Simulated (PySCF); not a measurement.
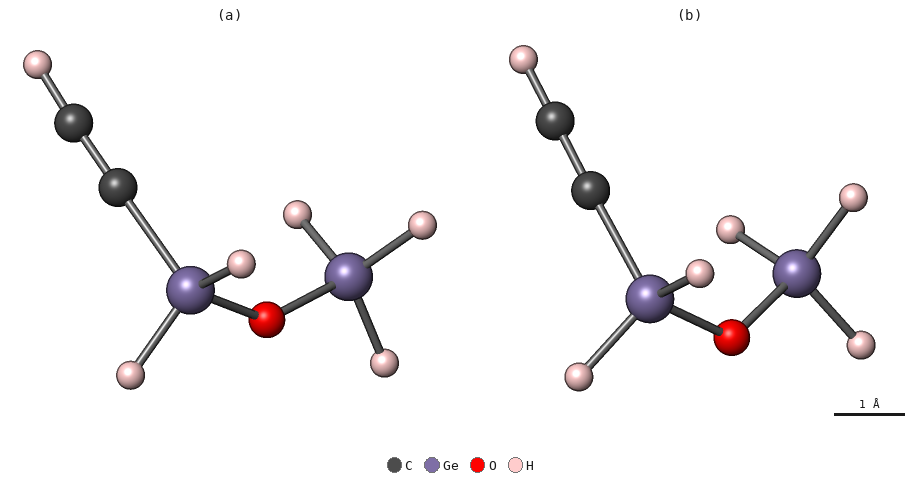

The structure of C₂H₆Ge₂O before (left) and after (right) a relaxation, at one scale.

A ball-and-stick model, seen from a free direction.

The start comes from GFN2-xTB. Its atoms were then displaced at random by about 0.01 Å.

Theory: PBE0-D3(BJ)/def2-SVP geometry optimisation, gas phase in PySCF. 

Summarise the run.

Over 11 geometry steps the energy falls by 4.36 kcal/mol. An H atom moves most after the best rigid fit: 0.58 Å. Largest moves by element: H 0.58 Å, C 0.32 Å, O 0.27 Å, Ge 0.18 Å. Among the contacts that change: Ge–O 1.703 → 1.769 Å, Ge–H 1.487 → 1.543 Å, Ge–H 1.507 → 1.536 Å, Ge–O 1.756 → 1.782 Å. Among the angles between lasting bonds that change: Ge–O–Ge 144.6° → 130.0°, O–Ge–H 103.7° → 107.1°, C–C–H 177.4° → 179.8°.

Timing: the PBE0-D3(BJ)/def2-SVP geometry optimisation behind this (11 atoms in its input) took 2.2 min of wall time on one thread of Arm Neoverse V1, with a peak memory of 0.57 GiB. The host was shared, so the time is rough.
